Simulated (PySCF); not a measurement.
# C5H6BCl2F (SMILES FC1=C(CCB(Cl)Cl)C1): what the fields show

The calculation's input:

```
{"job": {"kind": "nmr", "xc": "PBE0", "basis": "pcSseg-1"}, "charge": 0, "multiplicity": 1}
F     -2.338103    -0.296358     2.069177
C     -2.028368    -0.242192     0.783983
C     -1.154457    -0.077450    -0.156037
C      0.208260     0.177032    -0.643598
C      1.239149     0.046933     0.487469
B      2.748564     0.313623     0.071035
Cl     4.008533     0.093528     1.220645
Cl     3.168137     0.822963    -1.513139
C     -2.594418    -0.362931    -0.585345
H      0.251305     1.180869    -1.076531
H      0.436488    -0.526850    -1.448107
H      1.148464    -0.950188     0.928303
H      0.956816     0.732008     1.292926
H     -3.202311     0.438071    -0.991929
H     -2.852472    -1.341069    -0.977729
```

Run with:

```sh
OMP_NUM_THREADS=1 python probes_run.py task.json out
```

Geometry: GFN2-xTB.

Method: PBE0/pcSseg-1, SCF density, gas phase, non-relativistic in PySCF 2.14.0.

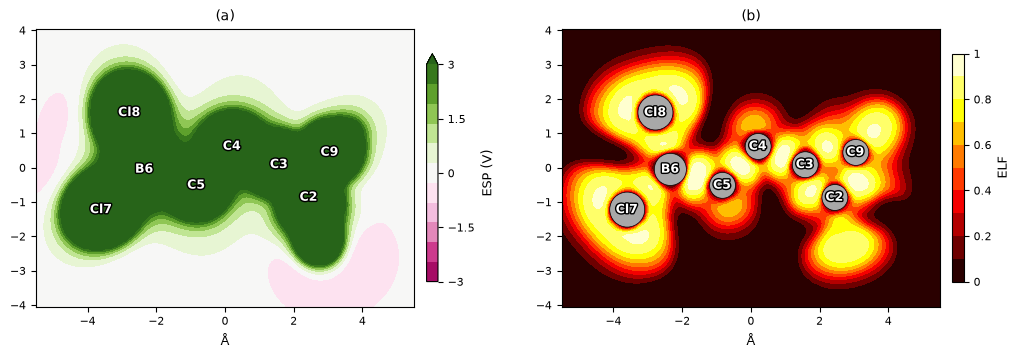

Figure 1. (a) molecular electrostatic potential; (b) ELF on the plane of atoms C4, C5 and B6. Grey discs cover the atomic cores in the ELF map.

What does the map show?

Answer.
- Atoms in the plane: C, B and Cl.
- C–C (1.29 Å): the ELF peaks at about 0.80 between the atoms; a short, multiple covalent bond.
- C–B (1.59 Å): the ELF peaks at about 1 between the atoms, as expected for a shared electron pair.
- B–Cl (1.72 Å): the ELF peaks at about 0.90 between the atoms; a shared but strongly polarised pair.
- C–C (1.47 Å): the ELF peaks at about 0.95 between the atoms; localised, covalent bonding.
- The ELF also peaks beside F1, Cl7 and Cl8, away from the bonds: lone-pair regions.
- In this plane, outside the dense part of the molecule, the potential is most negative (−0.6 V) near F1, which lies off the plane.

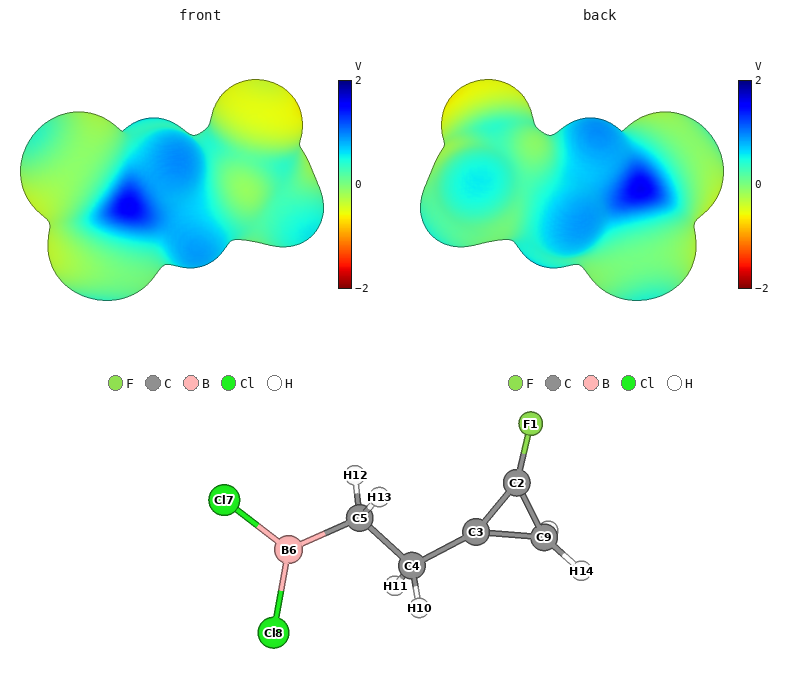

Figure 2. The molecular electrostatic potential painted on the density surface at 0.002 e/bohr³, seen from the front and from behind; red is negative and blue positive. The bare structure is drawn below in the same view.

Which sites attract a positive test charge, and which a negative one?

Answer. A positive charge is drawn to the negative regions and a negative charge to the positive ones. The most negative region (about −0.6 V, or −14 kcal/mol for a unit charge) lies over F1, the most positive (about +1.5 V, or +35 kcal/mol for a unit charge) over B6. Cl7 shows a σ-hole: about +0.3 V, or +7 kcal/mol for a unit charge at the tip opposite its bond, against about −0.1 V on its flanks. Cl8 shows a σ-hole: about +0.4 V, or +9 kcal/mol for a unit charge at the tip opposite its bond, against about 0.0 V on its flanks.

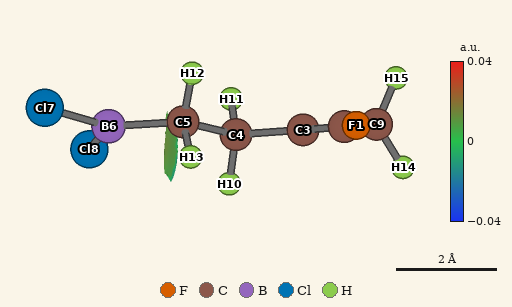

Figure 3. Non-covalent interaction (NCI) plot: the surface where the reduced density gradient is 0.5, for densities under 0.05 a.u., coloured by sign(λ₂)ρ; seen from one side.

Which non-covalent interactions does the plot reveal?

Answer. Between C4 and H10 on one side and Cl8 and B6 on the other: a weak contact, attractive (blue-green) on one side and crowded (olive to red) on the other.

Run time: the PBE0/pcSseg-1 NMR shielding run behind this (15 atoms in its input) took 73 s on one thread of Arm Neoverse N1, with a peak memory of 0.83 GiB. The host was shared with other jobs.
